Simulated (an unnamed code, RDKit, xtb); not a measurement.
# C3H9FSi2: which of the isomers drawn lies lowest?, part 2 of 2

Which of a sample of isomers of C3H9FSi2 is the most stable in the gas at 298.15 K, and what are its properties? The sample is small against all isomers, and the most stable one of this formula need not be in it.

xtb, the unnamed code and PySCF; isolated molecules. Earlier steps stand in the parts before.

**10. c189a at MP2/def2-TZVPP**

Input file input.yaml:

```yaml
crystal:
  periodic: [false, false, false]
  atoms:
    - {symbol: C, position_ang: [0.496082, 0.350684, 1.351412]}
    - {symbol: C, position_ang: [0.897678, -0.608876, 0.207847]}
    - {symbol: C, position_ang: [0.350316, -0.144538, -1.161589]}
    - {symbol: F, position_ang: [-1.695182, 2.243059, 1.616505]}
    - {symbol: Si, position_ang: [-1.372905, 0.673559, 1.267617]}
    - {symbol: Si, position_ang: [-1.538427, 0.126686, -1.011482]}
    - {symbol: H, position_ang: [-2.156169, -0.145621, 2.235986]}
    - {symbol: H, position_ang: [0.991726, 1.328814, 1.209612]}
    - {symbol: H, position_ang: [0.822389, -0.030513, 2.332215]}
    - {symbol: H, position_ang: [0.511563, -1.621460, 0.427711]}
    - {symbol: H, position_ang: [1.995429, -0.712037, 0.165729]}
    - {symbol: H, position_ang: [0.610801, -0.858083, -1.959386]}
    - {symbol: H, position_ang: [0.810348, 0.821421, -1.436621]}
    - {symbol: H, position_ang: [-2.060509, 1.187835, -1.919211]}
    - {symbol: H, position_ang: [-2.287561, -1.143022, -1.255752]}
basis:
  gaussian: {orbitals: def2-TZVPP}
correlation: {method: mp2, frozen_orbitals: {Si: 5, F: 1, H: 0, C: 1}}
```

Command:

```console
$ dft run input.yaml --threads 4 --pin off --max-ram 7830MiB --events-out events.jsonl --progress --plain --runs-dir runs
```

What it wrote:

```text
Warning: RAYON_NUM_THREADS=4 ignored (pool sized by the plan → 4); use --threads N
Functional definition: HF
  name "HF"
  exchange = exact_x
  correlation = 0
1945 factors; integrals over basis functions are off by at most 1.1e-3 eV
mean field evaluation 1: about -21663.8501 eV, gradient 4.3e1 eV
mean field evaluation 2: about -21664.1657 eV, gradient 4.3e1 eV
mean field evaluation 4: about -21668.9993 eV, gradient 4.7e0 eV
mean field evaluation 8: about -21669.0919 eV, gradient 2.8e-1 eV
mean field -21669.09231605 eV, -796.3244547765 hartree, gradient 8.1e-6 eV, S^2 0.000000; 0 other end points of the search recorded, 0 dependent functions left out
14 core orbitals not correlated: weight in the atoms' cores, before any rotation towards them, 1.000 or more for the frozen orbitals, at most 0.000 for the correlated occupied ones
reference -21669.09231605 eV, -796.3244547765 hartree; 18, 18 occupied and 302, 302 virtual orbitals, 1945 factors
second order -27.45603584 eV of doubles, -0.00000000 eV of singles
Total energy: -21696.54835188 eV, -797.3334454831 hartree
```

It took 8.1 s on 4 threads of Arm Neoverse V1, shared host; peak memory 1.1 GiB.

**11. c248c at CCSD(T)/def2-SVP**

Input file input.yaml:

```yaml
crystal:
  periodic: [false, false, false]
  atoms:
    - {symbol: C, position_ang: [-0.869913, -2.943873, 0.477206]}
    - {symbol: C, position_ang: [0.138102, -0.063376, 1.546589]}
    - {symbol: C, position_ang: [-0.265440, 0.199780, 0.058087]}
    - {symbol: F, position_ang: [2.296680, 0.955693, -0.810941]}
    - {symbol: Si, position_ang: [0.357808, -1.530140, 0.429783]}
    - {symbol: Si, position_ang: [0.721402, 1.385214, -0.953821]}
    - {symbol: H, position_ang: [-0.998938, -3.393696, -0.520131]}
    - {symbol: H, position_ang: [-1.850734, -2.581288, 0.821668]}
    - {symbol: H, position_ang: [-0.534261, -3.735793, 1.165841]}
    - {symbol: H, position_ang: [1.725606, -1.885231, -0.010580]}
    - {symbol: H, position_ang: [-0.680575, -0.048420, 2.275035]}
    - {symbol: H, position_ang: [1.025401, 0.470163, 1.908723]}
    - {symbol: H, position_ang: [-1.348433, 0.265610, -0.118805]}
    - {symbol: H, position_ang: [0.636647, 2.794681, -0.473264]}
    - {symbol: H, position_ang: [0.347607, 1.314580, -2.393865]}
basis:
  gaussian:
    orbitals: def2-SVP
correlation:
  method: ccsd_t
  frozen_orbitals: {Si: 5, F: 1, H: 0, C: 1}
```

Command:

```console
$ dft run input.yaml --threads 4 --pin off --max-ram 7830MiB --events-out events.jsonl --progress --plain --runs-dir runs
```

What it wrote, shortened:

```text
Warning: RAYON_NUM_THREADS=4 ignored (pool sized by the plan → 4); use --threads N
[... 2 set-up lines as earlier in the session ...]
[...]
1367 factors; integrals over basis functions are off by at most 1.1e-3 eV
[...]
mean field -21655.72913112 eV, -795.8333667883 hartree, gradient 2.1e-6 eV, S^2 0.000000; 0 other end points of the search recorded, 0 dependent functions left out
14 core orbitals not correlated: weight in the atoms' cores, before any rotation towards them, 1.000 or more for the frozen orbitals, at most 0.000 for the correlated occupied ones
reference -21655.72913112 eV, -795.8333667883 hartree; 18, 18 occupied and 105, 105 virtual orbitals, 1367 factors
second order -21.86559672 eV of doubles, -0.00000000 eV of singles
cycle   1  -22.94607263 eV  change    -1.1e0 eV  update   1.1e-1
[...]
cycle   9  -23.67518451 eV  change   -7.9e-6 eV  update   1.8e-5
perturbative correction -0.67058024 eV, -0.0246433692 hartree
Total energy: -21680.07489586 eV, -796.7280571405 hartree
```

Run time: 19 s. Hardware: 4 threads of Arm Neoverse V1, shared host; peak memory 0.96 GiB.

**12. Putting it together**

Energies in kcal/mol from c189a; G adds the thermal terms to the CCSD(T)/def2-SVP + MP2/def2-TZVPP - MP2/def2-SVP energy. The columns left of the relaxed level are at the tight-binding geometries.

```
label                   SMILES     spin  GFN2-xTB  HF/STO-3G  r2SCAN-D4/def2-SVP  B3LYP-D3(BJ)/def2-SVP  HF/def2-SVP  MP2/def2-SVP  CCSD(T)/def2-SVP + MP2/def2-TZVPP - MP2/def2-SVP     G  share at equilibrium     T1
c189a      F[Si@@H]1CCC[SiH2]1  singlet       0.0        0.0                 0.0                    0.0          0.0           0.0                                               0.0   0.0               100.0 %  0.011
c248c  C[Si@@H]1C[C@H]1[SiH2]F  singlet      27.9       46.1                16.6                   18.1         16.3          15.4                                              13.9  10.6               < 0.1 %  0.011
c617a      C=CC[Si@H](F)[SiH3]  singlet      18.1       47.7                23.4                   18.9         16.1          21.8                                              19.0  12.9               < 0.1 %  0.012
```

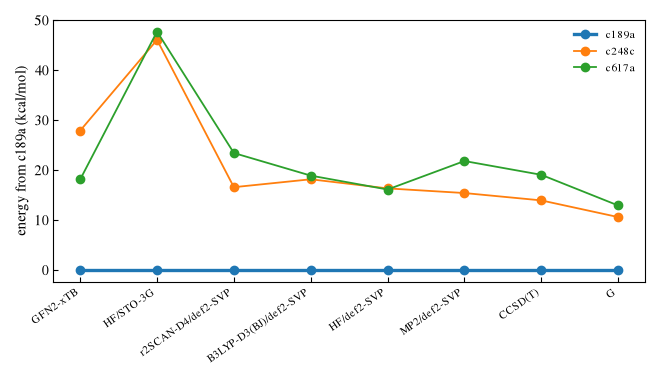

The finalists at each level, measured from c189a.

Lowest found: c189a, `F[Si@@H]1CCC[SiH2]1`, a singlet. Bond lengths: C1–C2 1.546 Å, C2–C3 1.546 Å, C1–Si5 1.899 Å, F4–Si5 1.640 Å, C3–Si6 1.914 Å, Si5–Si6 2.350 Å, Si5–H7 1.491 Å, C1–H8 1.106 Å, C1–H9 1.102 Å, C2–H10 1.106 Å, C2–H11 1.103 Å, C3–H12 1.102 Å, C3–H13 1.105 Å, Si6–H14 1.491 Å, Si6–H15 1.494 Å. Some angles: C1–C2–C3 112.1°, C2–C1–Si5 109.2°, C2–C3–Si6 108.8°, C1–Si5–F4 110.3°, C1–Si5–Si6 94.2°, F4–Si5–Si6 114.5°, C3–Si6–Si5 92.3°, C1–C2–H10 109.3°, C1–C2–H11 110.2°, C3–C2–H10 109.1°.

```xyz
15

C     0.4961    0.3507    1.3514
C     0.8977   -0.6089    0.2078
C     0.3503   -0.1445   -1.1616
F    -1.6952    2.2431    1.6165
Si   -1.3729    0.6736    1.2676
Si   -1.5384    0.1267   -1.0115
H    -2.1562   -0.1456    2.2360
H     0.9917    1.3288    1.2096
H     0.8224   -0.0305    2.3322
H     0.5116   -1.6215    0.4277
H     1.9954   -0.7120    0.1657
H     0.6108   -0.8581   -1.9594
H     0.8103    0.8214   -1.4366
H    -2.0605    1.1878   -1.9192
H    -2.2876   -1.1430   -1.2558
```

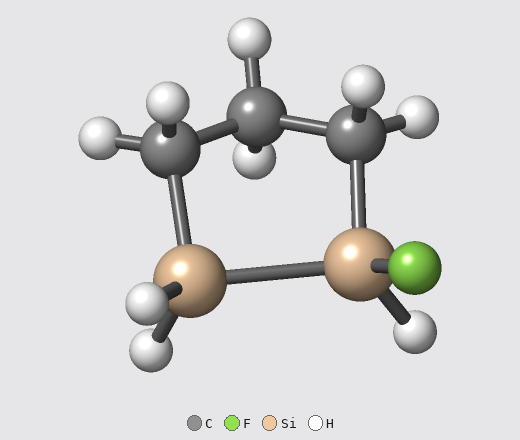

The lowest structure found, seen from a chosen angle (carbon grey, fluorine green, silicon light orange, hydrogen white).

**13. Outcome**

The summary covers parts 1 to 2.

```
                                 quantity                                                                    value
                   lowest structure found                                             F[Si@@H]1CCC[SiH2]1, singlet
                            next finalist              C[Si@@H]1C[C@H]1[SiH2]F, singlet, 10.6 kcal/mol higher in G
share at equilibrium, among the finalists                                                                  100.0 %
                                   funnel  35 starts, 34 minima at GFN2-xTB, 9 screening runs, 3 relaxed, 3 ranked
```

In words: The search ends on `F[Si@@H]1CCC[SiH2]1`. Among the finalists first place is clear (10.6 kcal/mol); structures outside the list aren't covered. GFN2-xTB, HF/STO-3G, r2SCAN-D4/def2-SVP, B3LYP-D3(BJ)/def2-SVP, HF/def2-SVP and MP2/def2-SVP already put its bonding pattern lowest among the structures in one piece. 5 minima inside the window were never screened. Lowest found is not proven lowest: the search is finite, and each finalist counts with one conformer. Only 14 drawn patterns were tried, so whole families of isomers are missing, and the result ranks this sample alone.
